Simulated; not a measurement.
**One crystal, many levels of theory: SnTe (puckered)**

Wanted: a ladder of band gaps for SnTe (puckered), from density functionals to G0W0.

Calculated with an electronic-structure code; density functionals, hybrids and G0W0, plane waves, PAW.

## Step 1: Set-up

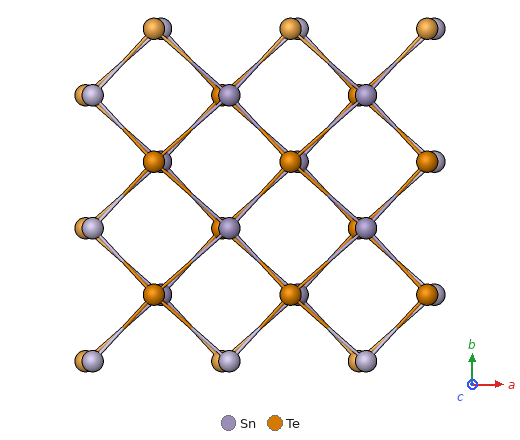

The starting structure, seen from above (tin purple, tellurium orange). 2×2×1 cells are drawn. Some periodic images of atoms are drawn too.

The cell holds 4 atoms: 2 Sn and 2 Te. Cell: a = 4.671 Å, b = 4.545 Å, c = 29.400 Å, α = 90.0°, β = 90.0°, γ = 90.0°. Vacuum lies along c.

The structure was relaxed with PBE-D3(BJ). In the band run's own cell and settings the largest force is 0.07 eV/Å. The runs that relaxed it are not among those shown. Spin-orbit coupling is left out unless a step names it. The Coulomb interaction is cut off across the vacuum.

The logs state that the PAW files were generated under PBE.

## Step 2: PBE on the 4×4×1 mesh

Levels along a band path and on the mesh show where this functional puts the band edges.

This step: DFT, PBE, plane waves, PAW; PAW set soft_1.

input.yaml reads:

```yaml
crystal:
  lattice:
    - [4.6712448438, 0.0, 0.0]
    - [0.0, 4.5447962522, 0.0]
    - [0.0, 0.0, 29.4]
  atoms:
    - { symbol: Sn, position: [0.0811303308, 0.25, 0.4534961932] }
    - { symbol: Sn, position: [0.5811303308, 0.75, 0.5465038068] }
    - { symbol: Te, position: [0.5288696692, 0.75, 0.447203926] }
    - { symbol: Te, position: [0.0288696692, 0.25, 0.552796074] }
  periodic: [true, true, false]
kpoints:
  mp_grid: { grid: [4, 4, 1] }
  band_path:
    path: [[0, 0, 0], [0.5, 0, 0], [0.5, 0.5, 0], [0, 0.5, 0], [0, 0, 0]]
    npoints: 10
hamiltonian:
  xc: pbe
  pseudopotentials: { kind: paw, paw: { folder: soft_1 } }
scf:
  occupations: { method: fermi_dirac, width: 0.02 }
  n_extra_bands: 5
output:
  eigenvalues: true
  forces: true
  stress: true
  write_density: true
  write_potential: true
  elf: true
  volumetric_format: npy
```

Launch:

```
> dft run input.yaml --threads 3 --pin off --max-ram 92160MiB --backend cuda --events-out ev --progress --plain --runs-dir out --devices 1 --max-vram 13GiB
```

Numbers of over 12 decimals in the logs are rounded to 6 here.

What it wrote:

```text
scf.n_extra_bands = 5 over 30 filled bands (N_el = 60.0): the run solves 35 bands
GPUs: using 1 of 1 available (devices: 1).
Engine: dft, x86_64-unknown-linux-gnu
Pseudopotentials: kind: paw
Pseudopotential: Sn, paw, valence charge 14, recommended cutoff 420 eV (normal), soft_1/Sn.paw
Pseudopotential: Te, paw, valence charge 16, recommended cutoff 420 eV (normal), soft_1/Te.paw
Functional definition: PBE
  parameter kappa = 0.804
  parameter beta = 0.066725
  exchange = pbe_x(kappa = kappa, mu = beta*pi^2/3)
  correlation = pbe_c(beta = beta)
device memory: the entry about to start is reckoned to put 6.3 GiB on a device that reports 33.4 GiB free (of which the cap on the GPU budget leaves the run 13.0 GiB)
GPU FFT provider: cuFFT
GPU libraries: cuBLAS 13.8.2, cuFFT 12.4.0, cuSOLVER 12.3.4
Crystal: 4 atoms, lattice volume = 624.158 Å³
Basis set: ecut = 420 eV, 12183 PW (Γ), exchange–correlation on 64×64×400 points (8 copies of the dense FFT grid, shifted against one another)
Bands: 35, of which v1, the nominal top of the filled ones, is band 30 counted from 1 (29 counted from 0)
Symmetry: 4 space group operations
Space group: Pmn21 (ITA 31), of the structure as read, at distance tolerance 8.5e-5 Å
k-points: 9 of 16 (time reversal used)
Non-local potential: Sn, projectors of the file, l = 0: 2, l = 1: 2, l = 2: 2, l = 3: 1
Non-local potential: Te, projectors of the file, l = 0: 2, l = 1: 2, l = 2: 2, l = 3: 1
PAW form: soft (Blöchl's): semilocal exchange-correlation on the pseudo side does not see the compensation charge
PAW one-centre angular grid: Sn, 590 points (default); XC on 64 Gauss nodes
PAW one-centre angular grid: Te, 590 points (default); XC on 64 Gauss nodes
Initial density: superposition of atomic densities (neutral atoms: chi_scale 0, normalization atom)
Initial wavefunctions: pseudopotential atomic-orbital guess
GPU buffer pool allocated for 204800 grid points (all kernels)
GPU transforms: local potential and band sums: pruned to the plane-wave sphere, on 32×32×200
Functional: x = pbe(κ = 0.804, μ = 0.219515), c = pbe(β = 0.066725)
iter 1 solved again at ethr=1.32e-3 eV; its pass at ethr=3.10e-3 eV (dr2=7.90e-1 eV) is discarded
SCF iter   1: F=—  HF=-26009.792816 eV  |F-HF|=—  |Δ(HF+E_count)|=         —  Δρ=7.57e-3  dr2=7.79e-1  ethr=1.32e-3  ⟨swp⟩=2.0  Hψ=2373  notcnv=0
preconditioner: auto → Resta (q_TF=auto, 1.847 Å⁻¹)  ε∞=1.8  [insulator: Δε(μ)=1.551 eV  Ē_g=7.416 eV  σ=0.020 eV  W_gap=1.00  n_scr=60 (ndim 8)  ℏωp=6.6 eV  f_vac=0.739  D(μ)=0.00/eV (n_scr^D=0)  ε∞_Penn≈1.8  vacuum switching on, ρ_ref=4.0e-3 e/Å³]
SCF iter   2: F=—  HF=-26009.616022 eV  |F-HF|=—  |Δ(HF+E_count)|=   1.77e-1  Δρ=3.47e-3  dr2=7.66e-2  ethr=1.30e-3  ⟨swp⟩=3.6  Hψ=565  notcnv=0  defer=1
SCF iter   3: F=—  HF=-26009.611399 eV  |F-HF|=—  |Δ(HF+E_count)|=   4.62e-3  Δρ=1.50e-3  dr2=1.61e-2  ethr=1.28e-4  ⟨swp⟩=4.0  Hψ=781  notcnv=0  defer=9
SCF iter   4: F=—  HF=-26009.612111 eV  |F-HF|=—  |Δ(HF+E_count)|=   7.12e-4  Δρ=2.44e-4  dr2=4.79e-4  ethr=2.68e-5  ⟨swp⟩=3.0  Hψ=469  notcnv=0  defer=9
SCF iter   5: F=—  HF=-26009.612244 eV  |F-HF|=—  |Δ(HF+E_count)|=   1.33e-4  Δρ=6.42e-5  dr2=3.00e-5  ethr=7.99e-7  ⟨swp⟩=3.9  Hψ=651  notcnv=0  defer=9
SCF iter   6: F=—  HF=-26009.612452 eV  |F-HF|=—  |Δ(HF+E_count)|=   2.08e-4  Δρ=1.51e-5  dr2=1.85e-6  ethr=4.99e-8  ⟨swp⟩=3.6  Hψ=685  notcnv=0  defer=9
SCF iter   7: F=—  HF=-26009.612452 eV  |F-HF|=—  |Δ(HF+E_count)|=   2.75e-7  Δρ=4.42e-6  dr2=3.64e-7  ethr=3.09e-9  ⟨swp⟩=3.1  Hψ=698  notcnv=0  defer=9
SCF iter   8: F=-26009.612452 eV  HF=-26009.612452 eV  |F-HF|=3.50e-8  |Δ(HF+E_count)|=   1.54e-8  Δρ=2.19e-6  dr2=6.26e-8  ethr=1.67e-10  ⟨swp⟩=24.9  Hψ=3481  notcnv=0
SCF 1 converged in 8 iterations: F = -26009.612452 eV  dr2 = 6.26e-8
[...]
device memory: the entry about to start is reckoned to put 4.3 GiB on a device that reports 40.4 GiB free (of which the cap on the GPU budget leaves the run 13.0 GiB)
NSCF: frozen V_eff on 41 k-points
SCF converged after 8 iterations
Free energy (F): -26009.612452 eV
Harris-Foulkes:  -26009.612452 eV  (|F-HF|=3.50e-8)
Internal energy: -26009.612452 eV  (E = F + TS)
E sigma→0 (E₀):  -26009.612452 eV
Fermi energy:    -3.836990 eV
--- Per-component energies (eV) ---
  E_band       = -1508.558311
  E_kinetic    = 674.273145
  E_local      = -91037.114443  (includes V_loc(G=0)·N_el)
  E_nonlocal   = 422.045749
  E_hartree    = 45114.631226
  E_xc         = -494.291620
  E_vxc        = -360.654349  (∫ρ·V_xc dr)
  E_paw        = -18079.423794  (= ΣΔE_a)
  E_vpaw       = -1436.397897  (= ΣTr[D̂ρ^β])
  E_aug_tail   = 0.000765  (compensation charges beyond the density's cutoff)
  E_ewald      = 37390.266520
  E_smearing   = -0.000000  (= −TS)
  E_closure    = -0.000000  (closes the sum)
  Σ components = -26009.612452   (vs F -26009.612452, Δ=0.00e0)
--- Forces (eV/Å), atoms counted from 1 ---
  atom   1  Sn     0.00727760    -0.00000000     0.07115266
  atom   2  Sn     0.00727760    -0.00000000    -0.07115266
  atom   3  Te    -0.00728102     0.00000000     0.02504349
  atom   4  Te    -0.00728102     0.00000000    -0.02504349
  max |Σ_I F_I| component: 6.83e-6 eV/Å
--- 2D stress c σ (N/m, compression-positive) ---
       -0.256336      -0.000000       0.000000
       -0.000000      -0.100150      -0.000000
        0.000000       0.000000       0.000000
  P = ½ c Tr σ = -0.1782 N/m
--- Band table (eV; the first three rows and the last of 9) ---
  k-point 0: bands = [... 26 lower, -7.0386, -5.9635, -5.9399, -5.1023, -2.8502, -1.5321 (-1.5321°), -0.9848 (-0.9848°), -0.6819, ... 1 higher]
  k-point 1: bands = [... 26 lower, -6.4543, -5.7469, -5.2800, -4.9969, -2.8429, -2.4214, -2.1943, -1.4360, ... 1 higher]
  k-point 2: bands = [... 26 lower, -5.7901, -5.7901, -4.7580, -4.7580, -3.0855, -3.0855, -2.9465, -2.9465, ... 1 higher]
  k-point 8: bands = [... 26 lower, -7.4439, -7.4439, -5.9875, -5.9875, -1.5827, -1.5827, -0.4034, -0.4034, ... 1 higher]
  ° read free of the cell's end (the report's vacuum.weakly_bound_levels)
```

Elapsed: 13 s, on 1 × NVIDIA H100 80GB HBM3 (shared by 6 runs) with 3 threads of AMD EPYC 7R13 (Zen 3), shared host; peak memory 1.2 GiB; 7.7 s of CPU time.

This step gave:

| Quantity | Value |
| --- | --- |
| filled bands | 30 |
| gap | 0.8477 eV |
| valence top at | k = (0.400, 0.000, 0.000) |
| conduction bottom at | k = (0.000, 0.400, 0.000) |
| least direct gap | 0.8536 eV |
| cell height | 29.40 Å |
| thickness between outer atoms | 3.104 Å |
| ionisation potential (top face) | 4.207 eV |
| electron affinity (top face) | 3.359 eV |

Over mesh and path the gap is 0.848 eV, from k = (0.400, 0.000, 0.000) to k = (0.000, 0.400, 0.000). The least direct gap found is 0.854 eV, at k = (0.400, 0.000, 0.000). On the 4×4×1 mesh alone the same run gives 1.507 eV, so that mesh misses an edge of PBE: 1.507 − 0.848 = +0.659 eV.

## Step 3: PBE+SOC on the 4×4×1 mesh

This run has two-component orbitals with spin-orbit coupling.

This step: DFT, PBE with spin-orbit coupling, plane waves, PAW; PAW set soft_1.

input.yaml reads:

```yaml
crystal:
  lattice:
    - [4.6712448438, 0.0, 0.0]
    - [0.0, 4.5447962522, 0.0]
    - [0.0, 0.0, 29.4]
  atoms:
    - { symbol: Sn, position: [0.0811303308, 0.25, 0.4534961932] }
    - { symbol: Sn, position: [0.5811303308, 0.75, 0.5465038068] }
    - { symbol: Te, position: [0.5288696692, 0.75, 0.447203926] }
    - { symbol: Te, position: [0.0288696692, 0.25, 0.552796074] }
  periodic: [true, true, false]
kpoints:
  mp_grid: { grid: [4, 4, 1] }
  band_path:
    path:
      - [0.0, 0.0, 0.0]
      - [0.5, 0.0, 0.0]
      - [0.5, 0.5, 0.0]
      - [0.0, 0.5, 0.0]
      - [0.4, 0.0, 0.0]
      - [0.0, 0.4, 0.0]
    npoints: 1
hamiltonian:
  xc: pbe
  pseudopotentials: { kind: paw_fr, paw: { folder: soft_1 } }
scf:
  occupations: { method: fermi_dirac, width: 0.02 }
  n_extra_bands: 10
magnetization:
  noncollinear: true
  spin_orbit: true
output:
  eigenvalues: true
  forces: true
  stress: true
```

What it wrote:

```text
[...]
GPUs: using 1 of 1 available (devices: 1).
[...]
non-collinear run that drives no moment, with spin-orbit: no starting moment large enough to seed its density (crystal.atoms[].spin), no starting occupations that ask for one, no magnetisation constraint and no magnetic field, so the semilocal B_xc is pinned to zero
[...]
GPU FFT provider: cuFFT
GPU libraries: cuBLAS 13.8.2, cuFFT 12.4.0, cuSOLVER 12.3.4
Crystal: 4 atoms, lattice volume = 624.158 Å³
Basis set: ecut = 420 eV, 12183 PW (Γ), exchange–correlation on 64×64×400 points (8 copies of the dense FFT grid, shifted against one another)
Bands: 70, of which v1, the nominal top of the filled ones, is band 60 counted from 1 (59 counted from 0)
Symmetry: 4 space group operations + 4 with time reversal
[...]
k-points: 9 of 16 (time reversal used)
[...]
atom   2  Sn     0.02024881    -0.00000000    -0.06551852
  atom   3  Te    -0.02025735     0.00000000     0.00971632
  atom   4  Te    -0.02025735     0.00000000    -0.00971632
  max |Σ_I F_I| component: 1.71e-5 eV/Å
--- 2D stress c σ (N/m, compression-positive) ---
       -0.231204      -0.000000       0.000000
       -0.000000      -0.083908      -0.000000
        0.000000       0.000000       0.000000
  P = ½ c Tr σ = -0.1576 N/m
--- Band table (eV; the first three rows and the last of 9) ---
  k-point 0: bands = [... 56 lower, -5.7055, -5.7055, -5.0119, -5.0119, -2.8724, -2.8724, -1.5386 (-1.5386°), -1.5386 (-1.5386°), ... 6 higher]
  k-point 1: bands = [... 56 lower, -5.2871, -5.1887, -4.9160, -4.8368, -2.9470, -2.9366, -2.4667, -2.3890, ... 6 higher]
  k-point 2: bands = [... 56 lower, -4.8270, -4.8270, -4.6547, -4.6547, -3.2211, -3.2211, -3.1084, -3.1084, ... 6 higher]
  k-point 8: bands = [... 56 lower, -6.0332, -6.0332, -5.9094, -5.9094, -1.6354, -1.6354, -1.5860, -1.5860, ... 6 higher]
  ° read free of the cell's end (the report's vacuum.weakly_bound_levels)
[key lines of the parts left out:]
SCF converged after 8 iterations
Magnetization: |M| = 0.0000 μB,  M = (+0.0000, +0.0000, +0.0000) μB
Free energy (F): -26019.312107 eV
Fermi energy:    -3.886049 eV
```

The job ended after 19 s (1 × NVIDIA H100 80GB HBM3 (shared by 6 runs) with 3 threads; peak memory 1.3 GiB; 24 s of CPU time).

Numbers from this step:

```yaml
gap: 0.7407 eV
valence_top_at: k = (0.400, 0.000, 0.000)
conduction_bottom_at: k = (0.000, 0.400, 0.000)
least_direct_gap: 0.7644 eV
cell_height: 29.40 Å
thickness_between_outer_atoms: 3.104 Å
ionisation_potential_top_face: 4.170 eV
electron_affinity_top_face: 3.429 eV
```

Over mesh and listed points the gap is 0.741 eV, from k = (0.400, 0.000, 0.000) to k = (0.000, 0.400, 0.000). The least direct gap found is 0.764 eV, at k = (0.400, 0.000, 0.000). On the 4×4×1 mesh alone the same run gives 1.348 eV, so that mesh misses an edge of PBE+SOC: 1.348 − 0.741 = +0.607 eV. PBE+SOC against PBE: 0.741 − 0.848 = −0.107 eV, with the same mesh, set of files (read in its fully relativistic form for the spin-orbit run) and cutoff, and both edges at the same k points. The spin-orbit run sees mesh and listed points alone, so its gap is an upper bound: the coupling can move an edge off these points, the more so as this crystal has no centre of inversion, and the change over the zone, its sign included where it is small, is not known.

## Step 4: HSE06 on the 4×4×1 mesh

HSE06 mixes in a quarter of exact exchange at short range.

This step: DFT, HSE06, plane waves, PAW; PAW set soft_1.

input.yaml, the sections that differ from step 3:

```yaml
hamiltonian:
  xc: hse06
  pseudopotentials: { kind: paw, paw: { folder: soft_1 } }
scf:
  occupations: { method: fixed }
  n_extra_bands: 5
output:
  eigenvalues: true
  write_density: true
  write_potential: true
  elf: true
  volumetric_format: npy
# crystal, kpoints: as in step 3
# magnetization: removed
```

What it wrote:

```text
[...]
GPUs: using 1 of 1 available (devices: 1).
[...]
davidson cushion auto → on  (no smearing: the cushion is to keep the highest requested band from converging to the state above it; pin scf.eigensolver.cushion to override)
[...]
GPU FFT provider: cuFFT
GPU libraries: cuBLAS 13.8.2, cuFFT 12.4.0, cuSOLVER 12.3.4
Crystal: 4 atoms, lattice volume = 624.158 Å³
Basis set: ecut = 420 eV, 12183 PW (Γ)
[...]
k-point 0: bands = [... 26 lower, -7.6637, -6.4663, -6.4453, -5.5135, -2.6480, -1.3792, -0.6595, -0.3942, ... 1 higher]
  k-point 1: bands = [... 26 lower, -6.9804, -6.2380, -5.6897, -5.3025, -2.6283, -2.2378, -1.9958, -1.1718, ... 1 higher]
  k-point 2: bands = [... 26 lower, -6.2916, -6.2916, -5.0203, -5.0203, -2.9635, -2.9635, -2.8159, -2.8159, ... 1 higher]
  k-point 8: bands = [... 26 lower, -8.1040, -8.1040, -6.4964, -6.4964, -1.2912, -1.2912, -0.1611, -0.1611, ... 1 higher]
  the weakly bound empty levels are not read free of the cell's end (exact_exchange)
[key lines of the parts left out:]
Free energy (F): -26026.585905 eV
Fermi energy:    -4.804257 eV
```

Run time: 63 s. Hardware: 1 × NVIDIA H100 80GB HBM3 (shared by 6 runs) with 3 threads; peak memory 1.7 GiB.

Numbers from this step:

```yaml
gap: 1.160 eV
valence_top_at: k = (0.400, 0.000, 0.000)
conduction_bottom_at: k = (0.400, 0.000, 0.000)
least_direct_gap: 1.160 eV
ionisation_potential_top_face: 4.413 eV
electron_affinity_top_face: 3.254 eV
exact_exchange_fraction: 0.25
```

Over mesh and listed points the gap is 1.160 eV, direct, at k = (0.400, 0.000, 0.000). On the 4×4×1 mesh alone the same run gives 1.841 eV, so that mesh misses an edge of HSE06: 1.841 − 1.160 = +0.681 eV. HSE06 against PBE: 1.160 − 0.848 = +0.312 eV. Mesh, set of files and cutoff are the same, but the conduction bottom lies at another k point, so this need not be the shift of one pair of states. The program's warnings for this run: xc potential rough in thin density.

[end of part 1 of 2]

[Paths, hosts, dates, memory and timing lines, banners, echoed tables and standing remarks are left out of the program output.]

[Logs are printed without paths, hosts, clocks, repeated set-up lines and the standing remarks that a program may print on its own settings, such as how far it seeks lower states.]

[Runs of the session that timed out or met a known fault of the program may be left out.]

[Cells called generated may have been cut or substituted from an entry of the Crystallography Open Database or the Materials Project.]

[Hosts, paths, dates, database ids (printed as entryN), source tags and the programs' standing remarks are cut or masked in the printed files.]
